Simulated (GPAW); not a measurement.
# Band structures of SrCl₂ and SrBr₂

SrCl₂ and SrBr₂ in single layers of one structure, both from an LDA calculation by GPAW. They differ in one element alone, Cl and Br, which stand in one column of the periodic table. Each panel has its zero at its own valence-band top.

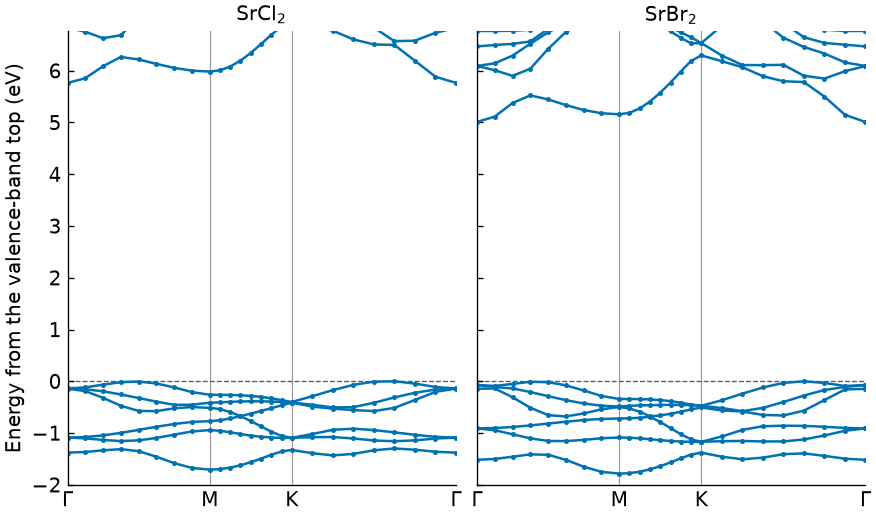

| compound | a (Å) | gap on the path (eV) | kind | valence top | conduction bottom |
| --- | --- | --- | --- | --- | --- |
| SrCl₂ | 4.31 | 5.76 | indirect | between Γ and K (about 38 % of the way from Γ) | Γ |
| SrBr₂ | 4.44 | 5.01 | indirect | between Γ and K (about 37 % of the way from Γ) | Γ |

From SrCl₂ to SrBr₂ the gap falls, from 5.76 to 5.01 eV. Both gaps are indirect on this path. Spin–orbit coupling is left out, which matters most for the heaviest of them.

Measured cost of this study's runs, whether or not they are used above (GPAW, LDA, 3 atoms, cutoff 450 eV), on shared hosts:

| run | formula | k-mesh | hardware | wall time |
| --- | --- | --- | --- | --- |
| SCF | SrCl2 | 9×9×1 | 8 MPI ranks of Intel Xeon Platinum 8375C at 2.90GHz (Ice Lake) | 18 s |
| bands | SrCl2 | – | 8 MPI ranks of Intel Xeon Platinum 8375C at 2.90GHz (Ice Lake) | 18 s |
| SCF | SrBr2 | 9×9×1 | 8 MPI ranks of Arm Neoverse V1 | 8 s |
| bands | SrBr2 | – | 8 MPI ranks of Arm Neoverse V1 | 12 s |

Each time is that of one step. Some steps read the files of earlier runs, which need not all be listed here.
